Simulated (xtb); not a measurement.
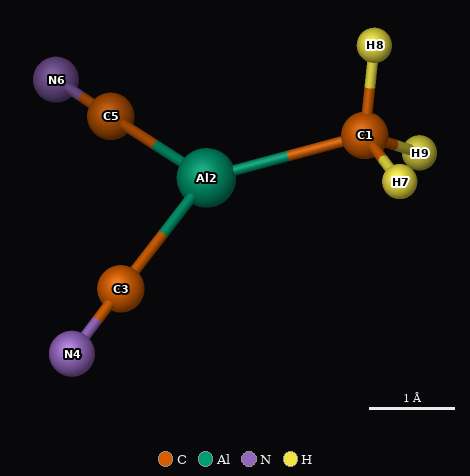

**Figure 1.** The structure as given in the input (ball-and-stick view, seen at a tilt; atoms are numbered from 1 in the order of the input). Sticks mark near contacts. Bond lengths as drawn: Al–C 1.97 to 1.98 Å, C–H 1.10 Å and C–N 1.15 Å.

C3H3AlN2: frequency calculation (part 1 of 2)

C3H3AlN2, SMILES [CH3][Al]([C]#N)[C]#N, computed with GFN2-xTB (xtb 6.7.1 later snapshot).

The geometry was optimised with GFN2-xTB.

### The input (start.xyz)
```
9
start
C     -1.06688    -0.81618     0.88140
Al     0.24143     0.19133    -0.20249
C      2.00637    -0.49955    -0.75752
N      3.03327    -0.91533    -1.07433
C     -0.01546     2.02452    -0.88831
N     -0.18002     3.09517    -1.28137
H     -0.68898    -1.81284     1.14213
H     -2.02023    -0.95993     0.35807
H     -1.30950    -0.30720     1.82242
```

### File .CHRG
```
0
```

### File .UHF
```
0
```

### File detailed.inp
```
$hess
   step=0.05
$end
```

Run as:
```bash
xtb start.xyz --gfn2 --hess --input detailed.inp | tee xtb.out
```

### Log
```
* xtb version 6.7.1
   ID    Z sym.   atoms
    1    6 C      1, 3, 5
    2   13 Al     2
    3    7 N      4, 6
    4    1 H      7-9

           -------------------------------------------------
          |                Calculation Setup                |
           -------------------------------------------------

          program call               : xtb start.xyz --gfn2 --hess --input detailed.inp
          coordinate file            : start.xyz
          omp threads                :                     1

           -------------------------------------------------
          |                 G F N 2 - x T B                 |
           -------------------------------------------------

      * Hamiltonian:
        H0-scaling (s, p, d)           1.850000    2.230000    2.230000
        zeta-weighting                 0.500000
      * Dispersion:
        s8                             2.700000
        a1                             0.520000
        a2                             5.000000
        s9                             5.000000
      * Repulsion:
        kExp                           1.500000    1.000000
        rExp                           1.000000
      * Coulomb:
        alpha                          2.000000
        third order                    shell-resolved
        anisotropic                    true
        a3                             3.000000
        a5                             4.000000
        cn-shift                       1.200000
        cn-exp                         4.000000
        max-rad                        5.000000

          ...................................................
          :                      SETUP                      :
          :.................................................:
          :  # basis functions                  33          :
          :  # atomic orbitals                  32          :
          :  # shells                           16          :
          :  # electrons                        28          :
          :  max. iterations                   250          :
          :  Hamiltonian                  GFN2-xTB          :
          :  restarted?                      false          :
          :  GBSA solvation                  false          :
          :  PC potential                    false          :
          :  electronic temp.          300.0000000     K    :
          :  accuracy                    1.0000000          :
          :  -> integral cutoff          0.2500000E+02      :
          :  -> integral neglect         0.1000000E-07      :
          :  -> SCF convergence          0.1000000E-05 Eh   :
          :  -> wf. convergence          0.1000000E-03 e    :
          :  Broyden damping             0.4000000          :
          :  net charge                          0          :
          :  unpaired electrons                  0          :
          ...................................................

 iter      E             dE          RMSdq      gap      omega  full diag
   1    -14.8615953 -0.148616E+02  0.205E+01    3.10       0.0  T
   2    -14.8357895  0.258057E-01  0.112E+01    3.88       1.0  T
   3    -14.3931251  0.442664E+00  0.105E+01    2.59       1.0  T
   4    -15.0036169 -0.610492E+00  0.159E+00    3.60       1.0  T
   5    -15.0091010 -0.548411E-02  0.651E-01    3.62       1.0  T
   6    -15.0092804 -0.179319E-03  0.194E-01    3.58       1.0  T
   7    -15.0094405 -0.160114E-03  0.138E-01    3.58       1.0  T
   8    -15.0094296  0.108825E-04  0.903E-02    3.59       1.0  T
   9    -15.0094571 -0.275340E-04  0.703E-03    3.59       4.7  T
  10    -15.0094573 -0.216855E-06  0.543E-03    3.59       6.1  T
  11    -15.0094574 -0.176136E-07  0.341E-03    3.59       9.8  T
  12    -15.0094574 -0.404701E-07  0.109E-03    3.59      30.5  T
  13    -15.0094574 -0.555128E-08  0.474E-04    3.59      70.3  T
  14    -15.0094574 -0.165883E-08  0.479E-05    3.59     695.4  T

   *** convergence criteria satisfied after 14 iterations ***

         #    Occupation            Energy/Eh            Energy/eV
      -------------------------------------------------------------
         1        2.0000           -0.6451347             -17.5550
       ...           ...                  ...                  ...
         8        2.0000           -0.4872140             -13.2578
         9        2.0000           -0.4851482             -13.2016
        10        2.0000           -0.4840225             -13.1709
        11        2.0000           -0.4817282             -13.1085
        12        2.0000           -0.4553137             -12.3897
        13        2.0000           -0.4117779             -11.2050
        14        2.0000           -0.4073322             -11.0841 (HOMO)
        15                         -0.2752820              -7.4908 (LUMO)
        16                         -0.2715969              -7.3905
        17                         -0.2557807              -6.9601
        18                         -0.2544095              -6.9228
        19                         -0.2348499              -6.3906
       ...                                ...                  ...
        32                          0.9665034              26.2999
      -------------------------------------------------------------
                  HL-Gap            0.1320501 Eh            3.5933 eV
             Fermi-level           -0.3413071 Eh           -9.2874 eV

 SCC (total)                   0 d,  0 h,  0 min,  0.006 sec
 SCC setup                      ...        0 min,  0.000 sec (  1.183%)
 Dispersion                     ...        0 min,  0.000 sec (  0.898%)
 classical contributions        ...        0 min,  0.000 sec (  0.123%)
 integral evaluation            ...        0 min,  0.001 sec ( 12.246%)
 iterations                     ...        0 min,  0.004 sec ( 62.072%)
 molecular gradient             ...        0 min,  0.001 sec ( 22.144%)
 printout                       ...        0 min,  0.000 sec (  1.112%)

         :::::::::::::::::::::::::::::::::::::::::::::::::::::
         ::                     SUMMARY                     ::
         :::::::::::::::::::::::::::::::::::::::::::::::::::::
         :: total energy             -14.735355741211 Eh    ::
         :: gradient norm              0.000103762814 Eh/a0 ::
         :: HOMO-LUMO gap              3.593266448563 eV    ::
         ::.................................................::
         :: SCC energy               -15.009445736662 Eh    ::
         :: -> isotropic ES            0.035069988756 Eh    ::
         :: -> anisotropic ES          0.003631003637 Eh    ::
         :: -> anisotropic XC          0.024932061440 Eh    ::
         :: -> dispersion             -0.004406291763 Eh    ::
         :: repulsion energy           0.274089995451 Eh    ::
         :: add. restraining           0.000000000000 Eh    ::
         :: total charge              -0.000000000000 e     ::
         :::::::::::::::::::::::::::::::::::::::::::::::::::::

           -------------------------------------------------
          |                Numerical Hessian                |
           -------------------------------------------------
step length          :   0.05000
SCC accuracy         :   0.30000
Hessian scale factor :   1.00000
frozen atoms in %    :   0.00000    0
RMS gradient         :   0.00010
estimated CPU  time      0.00 min

writing file <hessian>, containing the non-mass-weighted Hessian matrix in atomic units (Eₕ/Bohr²).

 projected vibrational frequencies (cm⁻¹)
eigval :       -0.00    -0.00    -0.00    -0.00     0.00     0.00
eigval :      -41.78    68.82    87.51   101.50   187.55   217.60
eigval :      283.78   303.55   417.97   508.28   574.64   624.00
eigval :      693.01  1283.32  1416.00  1424.82  2283.32  2285.35
eigval :     2912.43  2913.50  2925.22
           -------------------------------------------------
          |                Property Printout                |
           -------------------------------------------------

    * Orbital Energies and Occupations

         #    Occupation            Energy/Eh            Energy/eV
      -------------------------------------------------------------
         1        2.0000           -0.6451350             -17.5550
         2        2.0000           -0.6444658             -17.5368
         3        2.0000           -0.6095798             -16.5875
         4        2.0000           -0.5479075             -14.9093
         5        2.0000           -0.5072147             -13.8020
         6        2.0000           -0.4963464             -13.5063
         7        2.0000           -0.4960700             -13.4988
         8        2.0000           -0.4872143             -13.2578
         9        2.0000           -0.4851485             -13.2016
        10        2.0000           -0.4840228             -13.1709
        11        2.0000           -0.4817285             -13.1085
        12        2.0000           -0.4553137             -12.3897
        13        2.0000           -0.4117781             -11.2051
        14        2.0000           -0.4073324             -11.0841 (HOMO)
        15                         -0.2752822              -7.4908 (LUMO)
        16                         -0.2715972              -7.3905
        17                         -0.2557809              -6.9602
        18                         -0.2544097              -6.9228
        19                         -0.2348502              -6.3906
        20                         -0.1609505              -4.3797
        21                         -0.1059945              -2.8843
        22                         -0.0282480              -0.7687
        23                         -0.0259782              -0.7069
        24                         -0.0116185              -0.3162
        25                          0.1527433               4.1564
       ...                                ...                  ...
        32                          0.9665031              26.2999
      -------------------------------------------------------------
                  HL-Gap            0.1320501 Eh            3.5933 eV
             Fermi-level           -0.3413073 Eh           -9.2874 eV

     #   Z          covCN         q      C6AA      α(0)
     1   6          3.609    -0.211    25.293     7.264
     2  13          2.519     0.324    96.277    20.142
     3   6          1.749     0.001    31.271     9.044
     4   7          0.912    -0.180    24.889     7.215
     5   6          1.749     0.002    31.245     9.040
     6   7          0.912    -0.178    24.854     7.210
     7   1          0.924     0.085     1.929     2.172
     8   1          0.924     0.078     1.997     2.210
     9   1          0.924     0.078     1.997     2.210

 Mol. C6AA /au·bohr⁶  :       1580.984017
 Mol. C8AA /au·bohr⁸  :      58243.103728
 Mol. α(0) /au        :         66.505950

Wiberg/Mayer (AO) data.
largest (>0.10) Wiberg bond orders for each atom
```

The xtb run behind this (9 atoms in its input) took 0.27 s on one thread of Arm Neoverse V1. The host was shared with other jobs, which can slow a run.
